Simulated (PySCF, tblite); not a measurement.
# SO₂: protonation, NMR shifts, electronic excitations

Wanted: protonation, NMR shifts, electronic excitations for SO₂ (`O=S=O`).

Programs: tblite 0.8.0 and PySCF 2.14.0, with routines of our own; each step states its level. All values are computed. Atoms count from 0.

### Step 1. The starting structure

3 atoms, charge 0, multiplicity 1; geometry from: start built from the parent or by distance geometry.

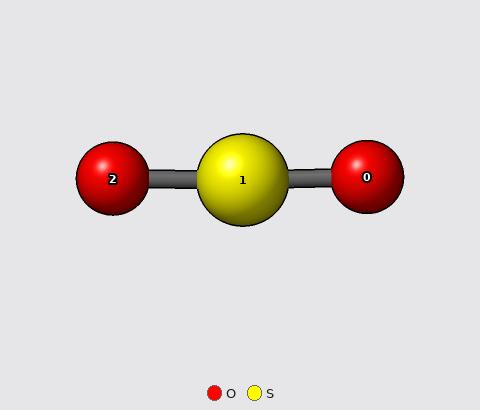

The starting geometry (oxygen red, sulfur yellow).

### Step 2. Geometry optimisation with GFN2-xTB

The job: settings as JSON, then the geometry in Å.

```
{"job": {"kind": "relax", "xc": "GFN2-xTB", "basis": "xTB"}, "charge": 0, "multiplicity": 1}
O     -1.320000     0.056400    -0.005300
S     -0.011100     0.005300    -0.023000
O      1.354000    -0.066700     0.003200
```

Run with:

```bash
OMP_NUM_THREADS=1 python redox_run.py task.json out
```

The driver reads the jobs from task.json and runs them one after another.

What it wrote:

```text
step      E/eV     max force
  0    -305.32014   13.927
  1    -306.30228    7.046
  2    -306.60477    2.812
  3    -306.83182    3.492
  4    -307.94387   11.792
  5    -308.77020   10.536
  6    -309.00322    4.812
  7    -309.23323    2.881
  8    -309.31792    1.034
  9    -309.32445    0.309
 10    -309.32508    0.013
 11    -309.32508    0.001
```

Step by step:

```
step  energy from step 0 (eV)  largest force (eV/Å)
   0                   0.0000               13.9268
   1                  -0.9821                7.0463
   2                  -1.2846                2.8119
   3                  -1.5117                3.4922
   4                  -2.6237               11.7924
   5                  -3.4501               10.5359
   6                  -3.6831                4.8117
   7                  -3.9131                2.8807
   8                  -3.9978                1.0336
   9                  -4.0043                0.3086
  10                  -4.0049                0.0127
  11                  -4.0049                0.0014
```

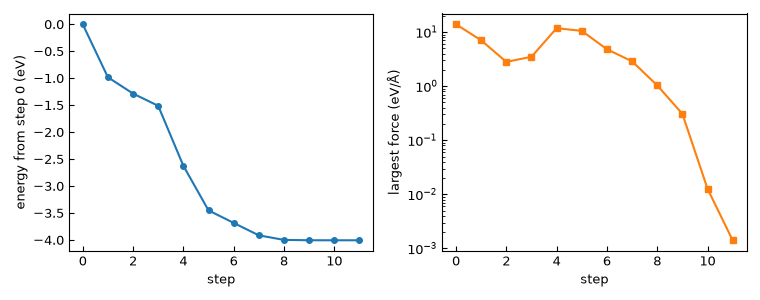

Energy and largest force along the relaxation.

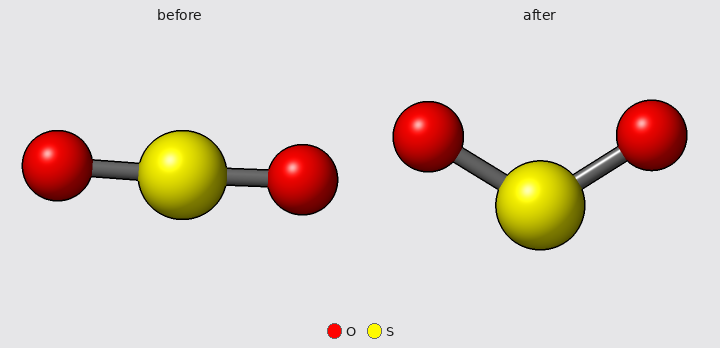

Before and after, at one scale.

Distances of close pairs at the start and the end, largest changes first:

```
 bond  before (Å)  after (Å)  change (Å)
O0–S1       1.310      1.434      +0.124
S1–O2       1.367      1.434      +0.067
```

The final coordinates are the input of the step that follows.

### Step 3. Vibrational analysis with GFN2-xTB

The job: settings as JSON, then the geometry in Å.

```
{"job": {"kind": "ir", "xc": "GFN2-xTB", "basis": "xTB"}, "charge": 0, "multiplicity": 1}
O     -1.198073    -0.072718     0.291210
S     -0.013836     0.193043    -0.472884
O      1.234870    -0.125401     0.156568
```

What it wrote:

```text
mode    cm-1     km/mol
  1     496.6     76.49
  2    1166.4     87.88
  3    1262.1    467.53
ZPE 17.496  H(298)-E 28.091  G(298)-E -46.039 kJ/mol  S 248.63 J/(mol K)
```

Hardware: 1 thread of Arm Neoverse V2, shared host.

Which atoms move in the most intense modes:

```csv
cm⁻¹,km/mol,atoms
497,76.5,"O0 37 %, O2 37 %, S1 27 %"
1166,87.9,"O0 38 %, O2 38 %, S1 23 %"
1262,467.5,"S1 42 %, O2 29 %, O0 29 %"
```

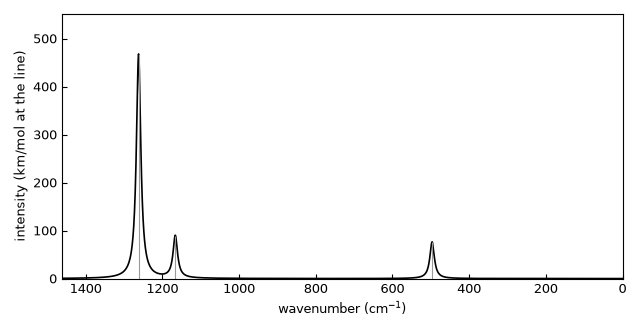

The infrared spectrum from these modes, unscaled. Lines are broadened to a width of 14 cm⁻¹ (Lorentzian).

### Step 4. Optimising the geometry at PBE0-D3(BJ)/def2-SVP

The job: settings as JSON, then the geometry in Å.

```
{"job": {"xc": "PBE0", "basis": "def2-SVP", "d3": "d3bj", "grid": 1, "kind": "geom"}, "charge": 0, "multiplicity": 1}
O     -1.198073    -0.072718     0.291210
S     -0.013836     0.193043    -0.472884
O      1.234870    -0.125401     0.156568
```

What it wrote:

```text
step   0  E = -548.04739391  max force = 0.028526
step   1  E = -548.04880958  max force = 0.003899
step   2  E = -548.04883493  max force = 0.000428
step   3  E = -548.04883859  max force = 0.000447
step   4  E = -548.04884839  max force = 0.001618
step   5  E = -548.04885760  max force = 0.001031
step   6  E = -548.04887144  max force = 0.000855
step   7  E = -548.04887183  max force = 0.000507
step   8  E = -548.04887117  max force = 0.000158
optimisation converged
```

Run time: 4.1 s. Hardware: 1 thread of Arm Neoverse V2, shared host.

The steps of the relaxation:

| step | energy from step 0 (eV) | largest force component (eV/Å) |
| --- | --- | --- |
| 0 | 0.0000 | 1.4669 |
| 1 | -0.0385 | 0.2005 |
| 2 | -0.0392 | 0.0220 |
| 3 | -0.0393 | 0.0230 |
| 4 | -0.0396 | 0.0832 |
| 5 | -0.0398 | 0.0530 |
| 6 | -0.0402 | 0.0440 |
| 7 | -0.0402 | 0.0261 |
| 8 | -0.0402 | 0.0081 |

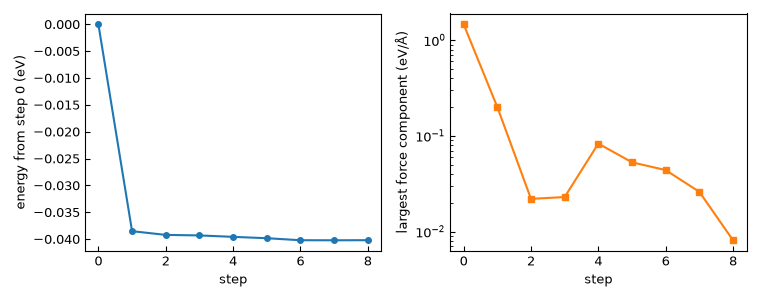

Energy and largest force along the relaxation.

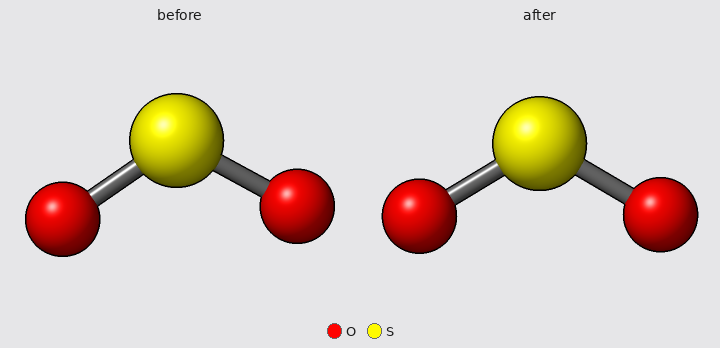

The geometry before (left) and after (right).

Close pairs (by a distance rule), those that changed most:

```
 bond  before (Å)  after (Å)  change (Å)
S1–O2       1.434      1.454      +0.020
O0–S1       1.434      1.454      +0.020
```

The final coordinates are the input of the step that follows.

| at the end point | value |
| --- | --- |
| point group (found at 0.08 Å tolerance) | C2v |
| rotational constants (GHz, main isotopes) | 57.048, 10.131, 8.603 |
| dipole moment (D) | 1.84 |

### Step 5. Harmonic vibrations (SO₂): PBE0-D3(BJ)/def2-SVP

The job: settings as JSON, then the geometry in Å.

```
{"job": {"xc": "PBE0", "basis": "def2-SVP", "d3": "d3bj", "grid": 2, "kind": "hessian"}, "charge": 0, "multiplicity": 1}
O     -1.241108    -0.074501     0.227759
S      0.008476     0.144963    -0.482005
O      1.256413    -0.075214     0.230469
```

What it wrote:

```text
coarse grid: 3800 points
cycle   1  E = -547.7778585368  dE =  8.023e-01  |g| = 9.989e-01  |ddm| = 2.511e+00
cycle   2  E = -547.2568724143  dE =  5.210e-01  |g| = 1.899e+00  |ddm| = 2.193e+00
cycle   3  E = -547.9817993698  dE = -7.249e-01  |g| = 3.833e-02  |ddm| = 1.508e+00
cycle   4  E = -547.9821259493  dE = -3.266e-04  |g| = 1.633e-02  |ddm| = 7.148e-02
cycle   5  E = -547.9821896902  dE = -6.374e-05  |g| = 1.798e-03  |ddm| = 1.769e-02
cycle   6  E = -547.9821900218  dE = -3.316e-07  |g| = 1.554e-03  |ddm| = 2.717e-03
final grid: 34168 points
cycle   7  E = -548.0487872412  dE = -4.533e-06  |g| = 7.008e-03  |ddm| = 1.832e-02
cycle   8  E = -548.0487443669  dE =  4.287e-05  |g| = 1.612e-02  |ddm| = 1.664e-02
cycle   9  E = -548.0487948106  dE = -5.044e-05  |g| = 3.151e-03  |ddm| = 1.318e-02
cycle  10  E = -548.0487966425  dE = -1.832e-06  |g| = 8.831e-04  |ddm| = 2.714e-03
cycle  11  E = -548.0487968077  dE = -1.652e-07  |g| = 3.215e-05  |ddm| = 7.666e-04
cycle  12  E = -548.0487968080  dE = -2.465e-10  |g| = 5.355e-06  |ddm| = 3.785e-05
cycle  13  E = -548.0487968080  dE = -1.444e-11  |g| = 1.346e-06  |ddm| = 1.248e-05
converged SCF energy = -548.0487968080

mode    cm-1
  1     523.3
  2    1195.3
  3    1386.3
ZPE 18.572  H(298)-E 29.097  G(298)-E -44.996 kJ/mol  S 248.51 J/(mol K)
```

Run time: 5.9 s. Hardware: 1 thread of Arm Neoverse V2, shared host; peak memory 0.56 GiB.

Zero-point energy 18.57 kJ/mol (xTB gave 17.50).

### Step 6. Single point (SO2): wB97X-D3(BJ)/def2-TZVP

Geometry: PBE0-D3(BJ)/def2-SVP.

The job: settings as JSON, then the geometry in Å.

```
{"job": {"kind": "sp", "xc": "wB97X", "basis": "def2-TZVP", "d3": "d3bj", "grid": 2}, "charge": 0, "multiplicity": 1}
O     -1.241108    -0.074501     0.227759
S      0.008476     0.144963    -0.482005
O      1.256413    -0.075214     0.230469
```

What it wrote:

```text
coarse grid: 3800 points
cycle   1  E = -548.5513310597  dE =  6.888e-01  |g| = 9.247e-01  |ddm| = 2.012e+00
cycle   2  E = -548.4416069037  dE =  1.097e-01  |g| = 1.274e+00  |ddm| = 1.107e+00
cycle   3  E = -548.7153437998  dE = -2.737e-01  |g| = 4.424e-02  |ddm| = 6.157e-01
cycle   4  E = -548.7157224320  dE = -3.786e-04  |g| = 1.161e-02  |ddm| = 4.054e-02
cycle   5  E = -548.7157680402  dE = -4.561e-05  |g| = 2.570e-03  |ddm| = 1.282e-02
cycle   6  E = -548.7157708788  dE = -2.839e-06  |g| = 7.021e-04  |ddm| = 4.276e-03
final grid: 34168 points
cycle   7  E = -548.7260419549  dE = -1.393e-05  |g| = 4.436e-03  |ddm| = 1.191e-02
cycle   8  E = -548.7260410072  dE =  9.476e-07  |g| = 4.820e-03  |ddm| = 3.960e-03
cycle   9  E = -548.7260445974  dE = -3.590e-06  |g| = 6.266e-04  |ddm| = 2.252e-03
cycle  10  E = -548.7260446604  dE = -6.304e-08  |g| = 6.820e-05  |ddm| = 4.092e-04
cycle  11  E = -548.7260446609  dE = -4.020e-10  |g| = 6.400e-05  |ddm| = 8.144e-05
converged SCF energy = -548.7260446609
```

Wall time 1.1 s (1 thread of Arm Neoverse V2, shared host).

### Step 7. Geometry optimisation with GFN2-xTB

This step treats HSO₂+, `O=[S+]O`.

The job: settings as JSON, then the geometry in Å.

```
{"job": {"kind": "relax", "xc": "GFN2-xTB", "basis": "xTB"}, "charge": 1, "multiplicity": 1}
O     -1.224900    -0.080600     0.222500
S     -0.002300     0.153600    -0.505000
O      1.273900    -0.082800     0.233700
H     -2.088900    -0.223200     0.696000
```

What it wrote:

```text
step      E/eV     max force
  0    -309.80142    7.299
  1    -309.97287    6.679
  2    -310.21681    1.527
  3    -310.23513    0.549
  4    -310.23987    0.291
  5    -310.24501    0.433
  6    -310.28809    1.051
  7    -310.25121    3.010
  8    -310.30115    1.786
  9    -310.30197    2.053
 10    -310.29795    2.220
 11    -310.30745    2.249
 12    -310.31353    2.156
 13    -310.32708    1.730
 14    -310.33735    1.262
 15    -310.34800    0.454
 16    -310.35663    0.792
 17    -310.36645    0.585
 18    -310.37779    0.262
 19    -310.37988    0.116
 20    -310.38019    0.051
 21    -310.38026    0.018
 22    -310.38029    0.013
 23    -310.38029    0.012
 24    -310.38031    0.009
```

Along the way: (the energy doesn't fall at every step)

```
step  energy from step 0 (eV)  largest force (eV/Å)
   0                   0.0000                7.2993
   1                  -0.1714                6.6789
   2                  -0.4154                1.5273
   3                  -0.4337                0.5492
   4                  -0.4384                0.2913
   5                  -0.4436                0.4331
   6                  -0.4867                1.0506
   7                  -0.4498                3.0096
   8                  -0.4997                1.7859
   9                  -0.5005                2.0532
  10                  -0.4965                2.2198
  11                  -0.5060                2.2493
  12                  -0.5121                2.1557
  13                  -0.5257                1.7304
  14                  -0.5359                1.2619
  15                  -0.5466                0.4536
  16                  -0.5552                0.7923
  17                  -0.5650                0.5853
  18                  -0.5764                0.2622
  19                  -0.5785                0.1158
  20                  -0.5788                0.0514
  21                  -0.5788                0.0185
  22                  -0.5789                0.0128
  23                  -0.5789                0.0121
  24                  -0.5789                0.0088
```

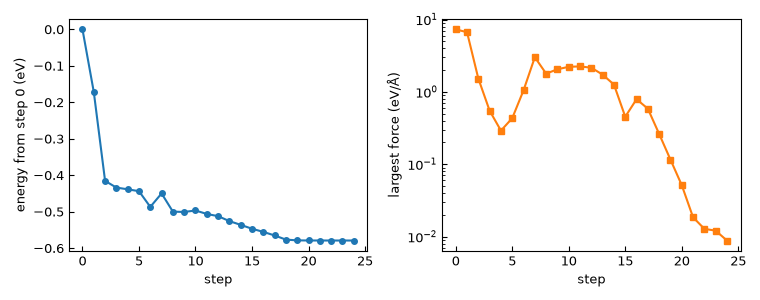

Energy and force, step by step.

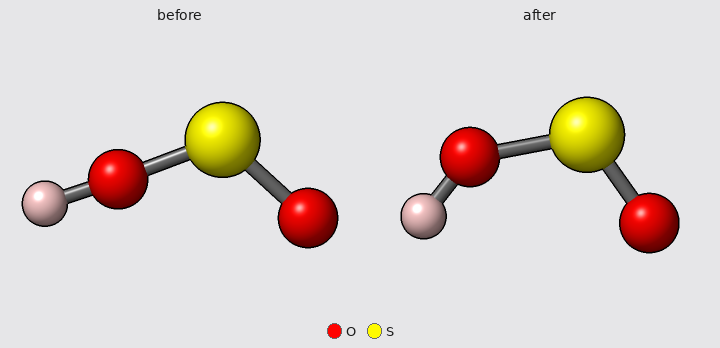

Before and after, at one scale.

Distances of close pairs at the start and the end, largest changes first:

```
 bond  before (Å)  after (Å)  change (Å)
S1–O2       1.493      1.394      -0.099
O0–S1       1.442      1.537      +0.095
O0–H3       0.996      0.973      -0.023
```

The end geometry stands in the next job.

### Step 8. Harmonic vibrations with GFN2-xTB

The job: settings as JSON, then the geometry in Å.

```
{"job": {"kind": "ir", "xc": "GFN2-xTB", "basis": "xTB"}, "charge": 1, "multiplicity": 1}
O     -1.365419    -0.005610     0.001610
S      0.058852     0.164678    -0.550742
O      1.068195    -0.124910     0.366557
H     -1.803763    -0.267183     0.829662
```

What it wrote:

```text
mode    cm-1     km/mol
  1     351.2     99.39
  2     606.7    296.71
  3     675.6    251.10
  4     907.2    273.89
  5    1355.5    302.45
  6    3362.7    237.89
ZPE 43.418  H(298)-E 55.173  G(298)-E -22.932 kJ/mol  S 261.97 J/(mol K)
```

Hardware: 1 thread of Arm Neoverse V2, shared host.

Which atoms move in the most intense modes:

```
cm⁻¹  km/mol                               atoms
 351    99.4  H3 35 %, O2 35 %, S1 19 %, O0 11 %
 607   296.7                    H3 81 %, O0 14 %
 676   251.1                    H3 54 %, O0 34 %
 907   273.9                    O0 57 %, S1 35 %
1356   302.4                    O2 66 %, S1 34 %
3363   237.9                             H3 94 %
```

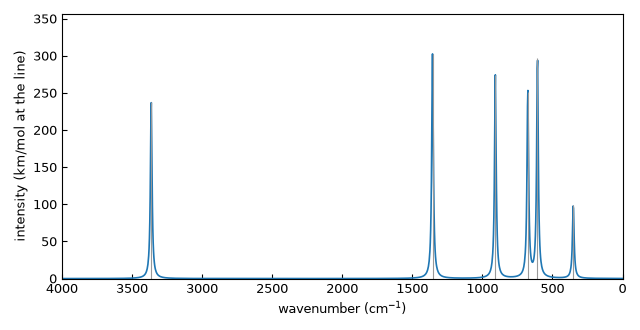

The infrared spectrum from these modes, unscaled. Lines are broadened to a width of 14 cm⁻¹ (Lorentzian).

### Step 9. Optimising the geometry at PBE0-D3(BJ)/def2-SVP

This step treats HSO2+, `O=[S+]O`.

The job: settings as JSON, then the geometry in Å.

```
{"job": {"xc": "PBE0", "basis": "def2-SVP", "d3": "d3bj", "grid": 1, "kind": "geom"}, "charge": 1, "multiplicity": 1}
O     -1.365419    -0.005610     0.001610
S      0.058852     0.164678    -0.550742
O      1.068195    -0.124910     0.366557
H     -1.803763    -0.267183     0.829662
```

What it wrote:

```text
step   0  E = -548.30469221  max force = 0.041274
step   1  E = -548.30963494  max force = 0.013614
step   2  E = -548.30984584  max force = 0.003733
step   3  E = -548.30990601  max force = 0.001399
step   4  E = -548.30992369  max force = 0.000567
step   5  E = -548.30994874  max force = 0.002920
step   6  E = -548.30995847  max force = 0.003888
step   7  E = -548.30997147  max force = 0.002358
step   8  E = -548.30997421  max force = 0.000298
optimisation converged
```

It took 5.1 s on 1 thread of Arm Neoverse V2, shared host.

Step by step:

```csv
step,energy from step 0 (eV),largest force component (eV/Å)
0,0.0000,2.1224
1,-0.1345,0.7001
2,-0.1402,0.1920
3,-0.1419,0.0719
4,-0.1424,0.0292
5,-0.1430,0.1502
6,-0.1433,0.1999
7,-0.1437,0.1213
8,-0.1437,0.0153
```

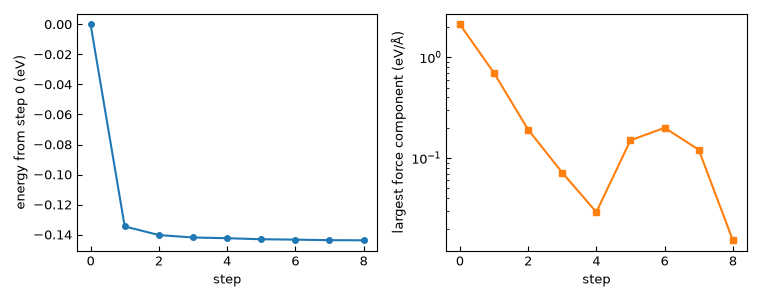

Energy and largest force along the relaxation.

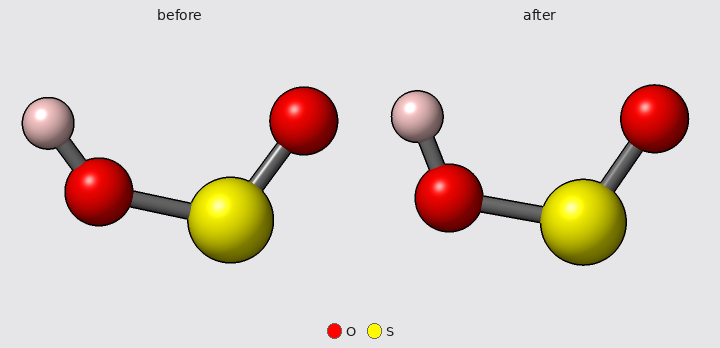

The geometry before (left) and after (right).

Distances of close pairs at the start and the end, largest changes first:

```
 bond  before (Å)  after (Å)  change (Å)
S1–O2       1.394      1.426      +0.032
O0–H3       0.973      0.991      +0.018
O0–S1       1.537      1.545      +0.008
```

The final coordinates are the input of the step that follows.

```csv
at the end point,value
point group (found at 0.08 Å tolerance),Cs
"rotational constants (GHz, main isotopes)","41.808, 9.760, 7.913"
```

### Step 10. Harmonic vibrations (HSO₂+, O=[S+]O): PBE0-D3(BJ)/def2-SVP

The job: settings as JSON, then the geometry in Å.

```
{"job": {"xc": "PBE0", "basis": "def2-SVP", "d3": "d3bj", "grid": 2, "kind": "hessian"}, "charge": 1, "multiplicity": 1}
O     -1.426674     0.133571    -0.026905
S      0.013233     0.095829    -0.586263
O      0.996226    -0.338979     0.351538
H     -1.624470    -0.123634     0.909240
```

What it wrote:

```text
coarse grid: 4416 points
cycle   1  E = -548.0681849254  dE =  1.145e+00  |g| = 8.881e-01  |ddm| = 2.529e+00
cycle   2  E = -547.3605920975  dE =  7.076e-01  |g| = 2.025e+00  |ddm| = 2.200e+00
cycle   3  E = -548.1770085004  dE = -8.164e-01  |g| = 5.674e-01  |ddm| = 1.685e+00
cycle   4  E = -548.2402266846  dE = -6.322e-02  |g| = 1.335e-01  |ddm| = 4.720e-01
cycle   5  E = -548.2436916518  dE = -3.465e-03  |g| = 2.083e-02  |ddm| = 9.646e-02
cycle   6  E = -548.2437754337  dE = -8.378e-05  |g| = 3.768e-03  |ddm| = 1.604e-02
cycle   7  E = -548.2437786676  dE = -3.234e-06  |g| = 9.573e-04  |ddm| = 3.994e-03
final grid: 39536 points
cycle   8  E = -548.3098757802  dE = -1.173e-05  |g| = 5.305e-03  |ddm| = 1.758e-02
cycle   9  E = -548.3098624883  dE =  1.329e-05  |g| = 9.731e-03  |ddm| = 9.760e-03
cycle  10  E = -548.3098795887  dE = -1.710e-05  |g| = 2.671e-03  |ddm| = 7.728e-03
cycle  11  E = -548.3098809435  dE = -1.355e-06  |g| = 7.050e-04  |ddm| = 2.135e-03
cycle  12  E = -548.3098810476  dE = -1.041e-07  |g| = 4.726e-05  |ddm| = 5.793e-04
cycle  13  E = -548.3098810482  dE = -5.737e-10  |g| = 9.873e-06  |ddm| = 4.791e-05
cycle  14  E = -548.3098810482  dE = -2.365e-11  |g| = 2.183e-06  |ddm| = 1.028e-05
converged SCF energy = -548.3098810482

mode    cm-1
  1     436.5
  2     621.4
  3     907.1
  4    1047.5
  5    1390.9
  6    3560.5
ZPE 47.635  H(298)-E 58.903  G(298)-E -18.527 kJ/mol  S 259.70 J/(mol K)
```

Run time: 9.2 s. Hardware: 1 thread of Arm Neoverse V2, shared host; peak memory 0.66 GiB.

Zero-point energy 47.63 kJ/mol (xTB gave 43.42).

### Step 11. Single point (HSO2+, O=[S+]O): wB97X-D3(BJ)/def2-TZVP

Geometry: PBE0-D3(BJ)/def2-SVP.

The job: settings as JSON, then the geometry in Å.

```
{"job": {"kind": "sp", "xc": "wB97X", "basis": "def2-TZVP", "d3": "d3bj", "grid": 2}, "charge": 1, "multiplicity": 1}
O     -1.426674     0.133571    -0.026905
S      0.013233     0.095829    -0.586263
O      0.996226    -0.338979     0.351538
H     -1.624470    -0.123634     0.909240
```

What it wrote:

```text
coarse grid: 4416 points
cycle   1  E = -548.8212111304  dE =  1.073e+00  |g| = 8.385e-01  |ddm| = 1.961e+00
cycle   2  E = -548.7313406980  dE =  8.987e-02  |g| = 1.177e+00  |ddm| = 1.158e+00
cycle   3  E = -548.9665258144  dE = -2.352e-01  |g| = 1.963e-01  |ddm| = 6.055e-01
cycle   4  E = -548.9723524016  dE = -5.827e-03  |g| = 7.670e-02  |ddm| = 1.173e-01
cycle   5  E = -548.9733225768  dE = -9.702e-04  |g| = 1.667e-02  |ddm| = 4.088e-02
cycle   6  E = -548.9733832004  dE = -6.062e-05  |g| = 2.570e-03  |ddm| = 1.156e-02
cycle   7  E = -548.9733874390  dE = -4.239e-06  |g| = 9.850e-04  |ddm| = 3.811e-03
final grid: 39536 points
cycle   8  E = -548.9822697304  dE = -1.992e-05  |g| = 4.247e-03  |ddm| = 1.154e-02
cycle   9  E = -548.9822685392  dE =  1.191e-06  |g| = 4.917e-03  |ddm| = 3.502e-03
cycle  10  E = -548.9822722988  dE = -3.760e-06  |g| = 8.392e-04  |ddm| = 2.301e-03
cycle  11  E = -548.9822724178  dE = -1.190e-07  |g| = 3.806e-04  |ddm| = 5.484e-04
cycle  12  E = -548.9822724468  dE = -2.907e-08  |g| = 9.283e-05  |ddm| = 2.093e-04
cycle  13  E = -548.9822724528  dE = -6.010e-09  |g| = 3.908e-05  |ddm| = 1.275e-04
converged SCF energy = -548.9822724528
```

Run time: 1.5 s. Hardware: 1 thread of Arm Neoverse V2, shared host.

(Part 1 of 3 ends here.)
